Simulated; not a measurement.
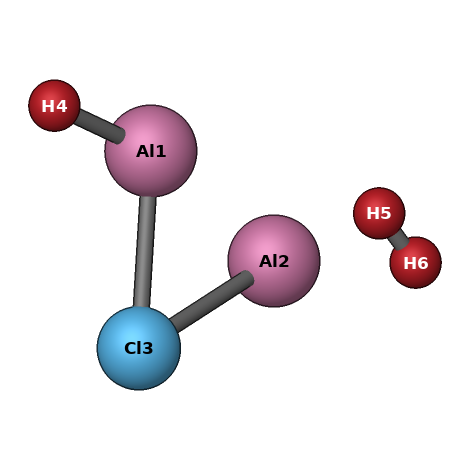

The questions are on Mulliken charges. The geometry was computed by an optimisation with PBE0-D4/def2-TZVP. No frequency run is at hand to confirm it as a minimum. Level of theory: RKS PBE0-D4/def2-TZVP.

List the Mulliken charges.

| atom | value (e) |
| --- | --- |
| Al1 | 0.18 |
| Al2 | 0.10 |
| Cl3 | −0.27 |
| H4 | −0.10 |
| H5 | 0.04 |
| H6 | 0.06 |

Mulliken values depend strongly on the basis set and can even reverse the polarity of a bond.

Timing: the PBE0-D4/def2-TZVP run behind this (6 atoms in its input) needed 42 s of wall time on 2 threads of Intel Xeon Platinum 8259CL. The host was shared with other jobs. The program was a development build.
